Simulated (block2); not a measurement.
**SiH4S (sulfanylsilane): a chain of runs**

Aim: a series of 12 runs (DMRG/STO-3G) of H4SSi. The setting varied is the bond dimension. 

The results are computed with block2 0.5.4.

2 further runs of the same task are left out: 2 set aside as unsound or not needed.

**1. The molecule**

The species is SiH4S (6 atoms), meant as a singlet with charge 0. As SMILES, `[SiH3]S`. The coordinates come from a PBE0-D4/def2-TZVP relaxation.

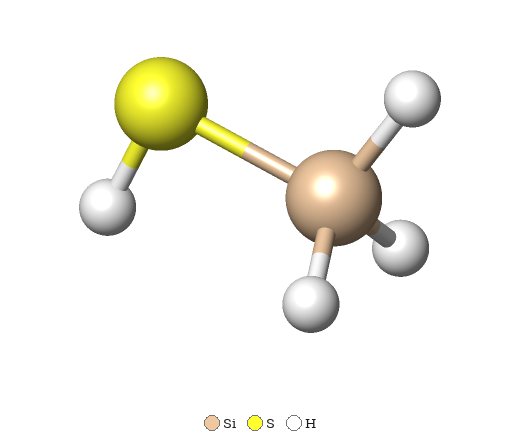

The structure, seen from a chosen angle (silicon light orange, sulfur yellow, hydrogen white).

**2. The energy at DMRG/STO-3G (start occupation bias 0.2) (run 2)**

Input file integrals.py:

```python
from pyscf import ao2mo, gto, mcscf, scf
from pyscf.tools import fcidump

mol = gto.M(atom=[
    ("Si", (-0.169800, -0.263400, -0.436000)),
    ("S", (0.907300, -0.012600, 1.392800)),
    ("H", (-1.629800, -0.074300, -0.241600)),
    ("H", (0.108600, -1.658300, -0.852500)),
    ("H", (0.299800, 0.681200, -1.481100)),
    ("H", (0.526100, 1.263300, 1.572300)),
], basis="sto-3g", spin=0, verbose=3)
print("basis functions = %d" % (mol.nao))
mf = scf.RHF(mol)
mf.conv_tol = 1e-10
mf.max_cycle = 200
mf.kernel()
if not mf.converged:
    mf = mf.newton().run(mf.mo_coeff, mf.mo_occ)
print(f"SCF energy = {mf.e_tot:.10f}")
# FCIDUMP for the DMRG program
cas = mcscf.CASCI(mf, 12, 14)
h1, ecore = cas.get_h1eff()
fcidump.from_integrals("FCIDUMP", h1, cas.get_h2eff(), 12, 14, nuc=ecore, ms=0)
```

Input file block.conf:

```
sym c1
orbitals FCIDUMP
nelec 14
spin 0
irrep 1
occ 2 2 2 2 2 2 2 0 0 0 0 0
cbias 0.2
schedule
0 5 1E-07 1E-04
3 10 1E-07 1E-05
7 10 1E-08 0.0
end
maxiter 13
sweep_tol 1E-07
fiedler
mem 1g
num_thrds 1
prefix ./tmp
outputlevel 1
onepdm
```

The run is started by

```sh
$ python integrals.py && block2main block.conf
```

Standard output:

```text
$ python integrals.py
basis functions = 22
converged SCF energy = -681.110713513737
SCF energy = -681.1107135137

$ block2main block.conf

[... 32 lines left out ...]
integral sym error =            0
[... 51 lines left out ...]
Final canonical form =  CRRRRRRRRRRR 0
DMRG Energy = -681.189089724867813
[... 17 lines left out ...]
Expectation | Direction =  forward | BRA bond dimension =   10 | KET bond dimension =   10
Time elapsed =      0.008
NPDM Sorting | Nsites =    12 | Nmaxops =  2 | DotSite = 2 | SymbolFree = T | Compressed = T | LowMem = F | Mem = 1.12 KB
Ttotal =      0.000

DMRG OCC =   1.995 1.988 1.976 1.979 1.971 1.977 1.999 0.025 0.029 0.023 0.018 0.020
```

Run time: 2 s. Hardware: 1 thread of Intel Xeon 6975P-C (Granite Rapids), shared host; peak memory 0.18 GiB.

**3. The energy at DMRG/STO-3G (start occupation bias 0.2) (run 3)**

Edit integrals.py of step 2 so:

```diff
@@ -3,3 +3,3 @@
 
-mol = gto.M(atom=[
+geom = [
     ("Si", (-0.169800, -0.263400, -0.436000)),
@@ -10,3 +10,8 @@
     ("H", (0.526100, 1.263300, 1.572300)),
-], basis="sto-3g", spin=0, verbose=3)
+]
+mol = gto.M(
+    atom=geom,
+    basis="sto-3g",
+    verbose=3,
+)
 print("basis functions = %d" % (mol.nao))
@@ -18,4 +23,4 @@
     mf = mf.newton().run(mf.mo_coeff, mf.mo_occ)
-print(f"SCF energy = {mf.e_tot:.10f}")
-# FCIDUMP for the DMRG program
+print("E(HF) = %.10f" % (mf.e_tot))
+# write the integrals of the correlated orbitals
 cas = mcscf.CASCI(mf, 12, 14)
```

Edit block.conf of step 2 so:

```diff
@@ -8,5 +8,5 @@
 schedule
-0 5 1E-07 1E-04
-3 10 1E-07 1E-05
-7 10 1E-08 0.0
+0 10 1E-07 1E-04
+3 20 1E-07 1E-05
+7 20 1E-08 0.0
 end
```

The run is started by

```sh
$ python integrals.py && block2main block.conf
```

Standard output:

```text
$ python integrals.py
basis functions = 22
converged SCF energy = -681.110713513737
E(HF) = -681.1107135137

$ block2main block.conf

[... 32 lines left out ...]
integral sym error =            0
[... 45 lines left out ...]
Final canonical form =  CRRRRRRRRRRR 0
DMRG Energy = -681.199132845366421
[... 17 lines left out ...]
Expectation | Direction =  forward | BRA bond dimension =   20 | KET bond dimension =   20
Time elapsed =      0.008
NPDM Sorting | Nsites =    12 | Nmaxops =  2 | DotSite = 2 | SymbolFree = T | Compressed = T | LowMem = F | Mem = 1.12 KB
Ttotal =      0.000

DMRG OCC =   1.994 1.984 1.974 1.974 1.969 1.975 1.999 0.031 0.030 0.026 0.021 0.023
```

Wall time 1.8 s (1 thread of Intel Xeon 6975P-C (Granite Rapids), shared host); peak memory 0.19 GiB.

Runs 4 to 13 aren't shown in full; the table further down has their settings and results.

**4. The distorted shape: a single-point energy at DMRG/STO-3G (start occupation bias 0.3) (run 14)**

Input file integrals.py:

```python
from pyscf import ao2mo, gto, mcscf, scf
from pyscf.tools import fcidump

mol = gto.M(atom="""
Si     0.25540971    -2.42661810    -1.09528337
S      2.29083372    -1.95267479     2.36064776
H     -2.50359043    -2.06927089    -0.72792061
H      0.78150947    -5.06259707    -1.88235430
H      1.14282510    -0.64158281    -3.07023614
H      0.99418491     2.38729101     2.97121639
""", basis="sto-3g", unit="bohr", spin=0, verbose=3)
print("nao                      = %d" % (mol.nao))
mf = scf.RHF(mol)
mf.conv_tol = 1e-10
mf.max_cycle = 200
mf.kernel()
if not mf.converged:
    mf = mf.newton().run(mf.mo_coeff, mf.mo_occ)
print("E(HF)                    = %.10f" % (mf.e_tot))
# write the integrals of the correlated orbitals
cas = mcscf.CASCI(mf, 12, 14)
h1, ecore = cas.get_h1eff()
fcidump.from_integrals("FCIDUMP", h1, cas.get_h2eff(), 12, 14, nuc=ecore, ms=0)
```

Input file block.conf:

```
sym c1
orbitals FCIDUMP
nelec 14
spin 0
irrep 1
occ 2 2 2 2 2 2 2 0 0 0 0 0
cbias 0.3
schedule
0 50 1E-09 1E-04
3 100 1E-09 1E-05
7 100 1E-10 0.0
end
maxiter 13
sweep_tol 1E-06
fiedler
mem 2g
num_thrds 1
prefix ./tmp
outputlevel 2
```

The run is started by

```sh
$ python integrals.py && block2main block.conf
```

Standard output:

```text
$ python integrals.py
nao                      = 22
converged SCF energy = -680.874279699801
E(HF)                    = -680.8742796998

$ block2main block.conf

[... 85 lines left out ...]
 <-- Site =    7-   8 .. Mmps =   50 Ndav =   4 E =   -681.0697672157 Error = 1.06e-06 FLOPS = 5.45e+09 Tdav = 0.00 T = 0.01
[... 36 lines left out ...]
 <-- Site =   10-  11 .. Mmps =    3 Ndav =   1 E =   -681.0726061809 Error = 0.00e+00 FLOPS = 1.16e+09 Tdav = 0.00 T = 0.00
[... 27 lines left out ...]
 --> Site =    8-   9 .. Mmps =  100 Ndav =   2 E =   -681.0730060215 Error = 3.19e-10 FLOPS = 2.60e+09 Tdav = 0.00 T = 0.02
[... 36 lines left out ...]
 --> Site =    5-   6 .. Mmps =  100 Ndav =   5 E =   -681.0730407998 Error = 9.90e-06 FLOPS = 1.17e+10 Tdav = 0.08 T = 0.12
[... 36 lines left out ...]
 --> Site =    2-   3 .. Mmps =   35 Ndav =   1 E =   -681.0730191424 Error = 0.00e+00 FLOPS = 2.52e+09 Tdav = 0.00 T = 0.01
[... 22 lines left out ...]
 <-- Site =    5-   6 .. Mmps =  100 Ndav =   7 E =   -681.0730432949 Error = 9.55e-06 FLOPS = 9.89e+09 Tdav = 0.13 T = 0.18
 <-- Site =    4-   5 .. Mmps =  100 Ndav =   6 E =   -681.0730400809 Error = 8.02e-06 FLOPS = 9.32e+09 Tdav = 0.09 T = 0.12
 <-- Site =    3-   4 .. Mmps =  100 Ndav =   5 E =   -681.0730202841 Error = 3.39e-07 FLOPS = 6.35e+09 Tdav = 0.02 T = 0.04
 <-- Site =    2-   3 .. Mmps =   35 Ndav =   3 E =   -681.0730191790 Error = 1.27e-18 FLOPS = 6.09e+09 Tdav = 0.00 T = 0.01
 <-- Site =    1-   2 .. Mmps =   10 Ndav =   1 E =   -681.0730191790 Error = 2.32e-16 FLOPS = 9.06e+08 Tdav = 0.00 T = 0.00
 <-- Site =    0-   1 .. Mmps =    3 Ndav =   1 E =   -681.0730191790 Error = 8.75e-18 FLOPS = 9.07e+07 Tdav = 0.00 T = 0.00
[... 8 lines left out ...]
Final canonical form =  CRRRRRRRRRRR 0
DMRG Energy = -681.073043294882609
```

Wall time 5 s (1 thread of Intel Xeon 6975P-C (Granite Rapids), shared host); peak memory 0.2 GiB.

**5. The series**

```tsv
run	level	bond dimension	bond dims	partner	energy (Eh)	wall time
2	DMRG/STO-3G (start occupation bias 0.2)	10	(5, 10)	base	-681.189090	2 s
3	DMRG/STO-3G (start occupation bias 0.2)	20	(10, 20)	base	-681.199133	1.8 s
4	DMRG/STO-3G (start occupation bias 0.2)	35	(17, 35)	base	-681.204022	2.5 s
5	DMRG/STO-3G (start occupation bias 0.2)	50	(25, 50)	base	-681.204791	2.7 s
6	DMRG/STO-3G (start occupation bias 0.2)	75	(37, 75)	base	-681.205250	3.1 s
7	DMRG/STO-3G (start occupation bias 0.2)	100	(50, 100)	base	-681.205415	4.4 s
9	DMRG/STO-3G (start occupation bias 0.3)	10	(5, 10)	S2–H6 2.42 Å	not converged	1.6 s
10	DMRG/STO-3G (start occupation bias 0.3)	20	(10, 20)	S2–H6 2.42 Å	-681.067397	1.8 s
11	DMRG/STO-3G (start occupation bias 0.3)	35	(17, 35)	S2–H6 2.42 Å	-681.072291	2.2 s
12	DMRG/STO-3G (start occupation bias 0.3)	50	(25, 50)	S2–H6 2.42 Å	-681.072716	2.4 s
13	DMRG/STO-3G (start occupation bias 0.3)	75	(37, 75)	S2–H6 2.42 Å	-681.072955	3.3 s
14	DMRG/STO-3G (start occupation bias 0.3)	100	(50, 100)	S2–H6 2.42 Å	-681.073043	5 s
```

Convergence of the total energy of singlet SiH4S with the bond dimension, against the last point:

```tsv
bond dimension	from the last (mEh)	wall time
10	+16.325	2 s
20	+6.282	1.8 s
35	+1.393	2.5 s
50	+0.624	2.7 s
75	+0.165	3.1 s
100	+0.000	4.4 s
```

**6. What came out**

| quantity | value |
| --- | --- |
| distorted shape, run 14: total energy | -681.07304 Eh |

What this shows: For the total energy of singlet SiH4S to stay within 10 mEh of the last point, 20 is the first point of the series from which all later ones do (1.8 s against 4.4 s). For the total energy of singlet SiH4S to stay within 2 mEh of the last point, 35 is the first point of the series from which all later ones do (2.5 s against 4.4 s). In runs 2, 3, 4, 5, 6, 7, 10, 11 and more the basis is minimal, so the values are rough. All runs together took 33 s, the longest 5 s. 1 of the 12 runs did not end normally.
